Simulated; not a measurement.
# CrGe2As4 monolayer: dipole of the cell against applied field, fitted and tested on a withheld row

System: CrGe2As4 monolayer, 4 As, 2 Ge and 1 Cr in the cell. Cell as run: a = 3.670, b = 3.670, c = 27.959 Å, angles 90.0, 90.0, 120.0°, 7 atoms. From the study “CrGe2As4 monolayer in a perpendicular field”.

Method: plane-wave DFT, PBE-D3(BJ), built-in PAW; response to a field along the normal, atoms held. The program's warnings: dispersion switch in reach and xc potential rough in thin density. There is no gap over 0.03 eV, with or without the field. For an open d or f shell that can be the fault of a semilocal functional without a Hubbard term. Spin-orbit coupling is left out. The outer anions sit over the metal atoms, one of several polytypes of such layers and not the lowest for every compound.

Results; the value marked ? is withheld:

| applied field (V/Å) | dipole of the cell (e·Å) |
| --- | --- |
| -0.25 | -0.1965 |
| -0.03 | -0.0236 |
| 0 | 0.0000 |
| 0.03 | 0.0236 |
| 0.15 | ? |
| 0.25 | 0.1965 |

Q: What dipole of the cell should the row at applied field = 0.15 V/Å hold? Fit a suitable law to the other rows.

**Law.** In a weak field the induced dipole is proportional to the field, so the points should lie on a straight line whose intercept is the permanent dipole. In symbols, p = c0 + c1 F, with dipole of the cell in e·Å.

**Fit.** Least squares on 5 rows: the means are 0 for F and 0 for the value; the sums about the means are Sxx = 0.1268 and Sxy = 0.099666. So c1 = Sxy/Sxx = 0.786009 and c0 = 0 − c1 × 0 = 0.

| applied field (V/Å) | computed | fit | computed − fit |
| --- | --- | --- | --- |
| -0.25 | -0.1965 | -0.19650 | 0.00000 |
| -0.03 | -0.0236 | -0.02358 | -0.00002 |
| 0 | 0.0000 | 0.00000 | 0.00000 |
| 0.03 | 0.0236 | 0.02358 | 0.00002 |
| 0.25 | 0.1965 | 0.19650 | 0.00000 |

The slope, 0.786 e Å²/V, is the response of the cell; times 14.40 eV Å it is a polarisability volume α of 11.3 Å³. Over the cell's area of 11.66 Å², 4πα/A = 12.2 Å, which in a slab model is d (1 − 1/ε).

**Prediction.** At applied field = 0.15 V/Å the law predicts 0.11790 e·Å. The computed value is 0.1179 e·Å, within one unit of its last digit of the prediction. The row lies between fitted rows, so this is an interpolation. The miss is of the size of the rounding of the printed values.

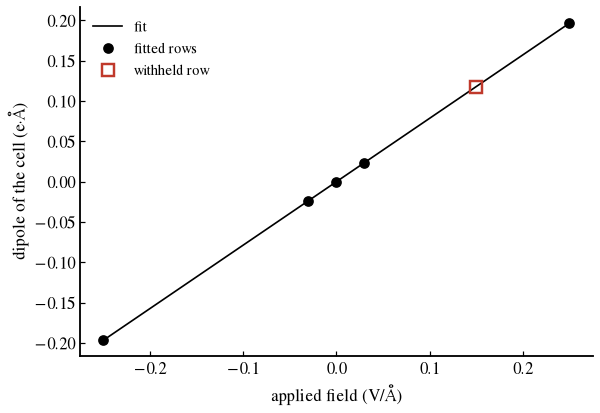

The rows, the fitted law and the withheld row.

Measured cost of this study's runs, whether or not they are used above (PBE-D3(BJ), spin-polarised, CrGe2As4, 7 atoms, k-mesh 12×12×1, cutoff 420 eV), all on 4 threads of Intel Xeon Platinum 8488C (Sapphire Rapids), shared host:

| run | runs | wall time |
| --- | --- | --- |
| SCF, bands and DOS | 2 | 55 to 56 s each |
| SCF and bands | 4 | 38 to 39 s each |

[Hosts, paths, dates, database ids (printed as entryN), source tags and the programs' standing remarks are cut or masked in the printed files.]

[Maps of the electrostatic potential energy from the program leave out the sawtooth potential of an applied field or a dipole correction, so their vacuum need not be flat; planar profiles and work functions include it.]
